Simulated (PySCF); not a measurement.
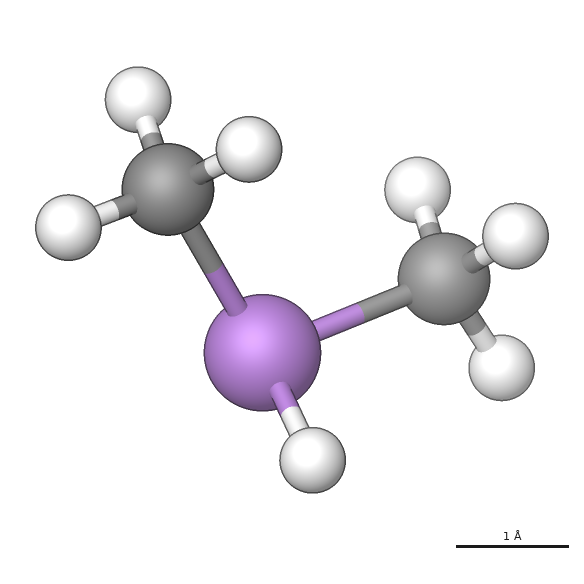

Rendered structure (ball-and-stick style). Colours: carbon grey, arsenic purple, hydrogen white.

State: charge +1, doublet. Computed geometry: GFN2-xTB optimisation. No frequency run is at hand to confirm it as a minimum.

**What is the molecular formula?**

C2H7As(+), 10 atoms: 2 carbon, 7 hydrogen and 1 arsenic.

**Write the SMILES.**

C[AsH+]C

The parts below concern this one geometry. Atoms keep their numbers from picture to picture.

**Symmetry**

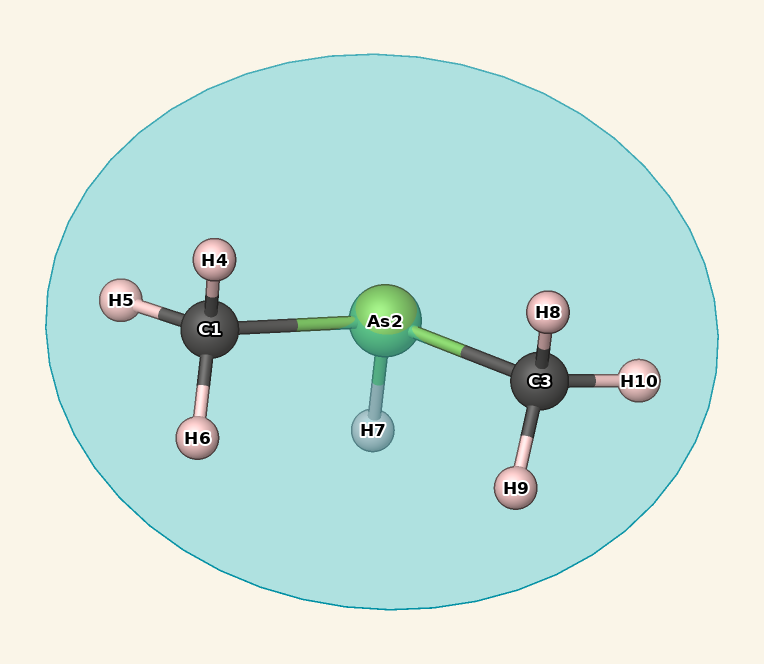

A disc through the centre of mass is drawn in. Atoms fade into the background with distance from the viewer. No frequency run is at hand to confirm it as a minimum.

**Is the plane of the disc a mirror plane of the structure?**

No. The point group is Cs, with 1 mirror plane, and this plane isn't one of its mirror planes.

**Spin distribution**

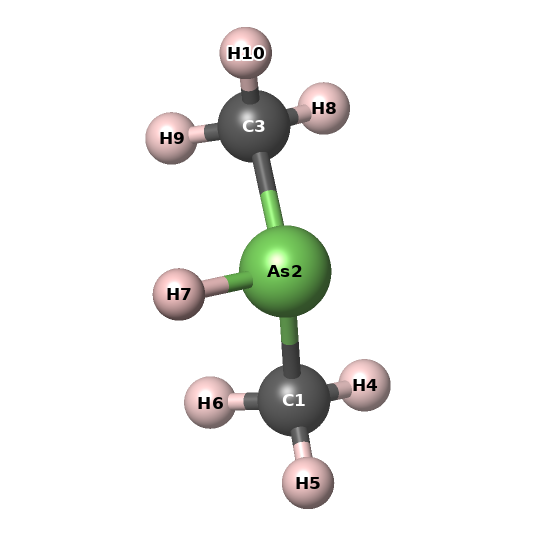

No frequency run is at hand to confirm it as a minimum. Method: UKS B3LYP, def2-TZVP-core on As, pcH-1 on C H, non-relativistic (PySCF 2.14.0).

Give the isotropic hyperfine couplings (Fermi-contact term alone) of C1, C3, H4, H5, H6, H7, H8, H9, H10.

```csv
atom,isotope,a_iso (MHz)
C1,13C,13.0
C3,13C,13.1
H4,1H,−4.8
H5,1H,−2.3
H6,1H,96.9
H7,1H,80.7
H8,1H,−4.9
H9,1H,96.8
H10,1H,−2.2
```

**Electronic properties**

No frequency run is at hand to confirm it as a minimum. Level of theory: UKS B3LYP, def2-TZVP-core on As, pcH-1 on C H, non-relativistic (PySCF 2.14.0).

**What is the isotropic g value?**

2.03036.

**What is the ⟨S²⟩ of the determinant?**

0.752.

**Quadrupole coupling**

No frequency run is at hand to confirm it as a minimum. Electric field gradients from the ground-state density, UKS B3LYP, def2-TZVP-core on As, pcH-1 on C H, non-relativistic (PySCF 2.14.0), non-relativistic apart from any core potentials.

Give the largest field-gradient component, the quadrupole coupling constant and the asymmetry for 75As at As2 (Q = 314 mb), 2H at H4 (Q = 2.86 mb), 2H at H5 (Q = 2.86 mb).

```tsv
atom	V_zz (a.u.)	e²qQ/h (MHz)	η
As2	1.590	117.3	0.01
H4	0.288	0.194	0.04
H5	0.289	0.194	0.04
```

The geometry is semi-empirical. Around As such bond lengths and angles can be off by a tenth of an ångström or more and by several degrees, and values that hang on the shape move with them.

The PySCF run behind this (10 atoms in its input) took 97 s (wall time) on one thread (processor not recorded).
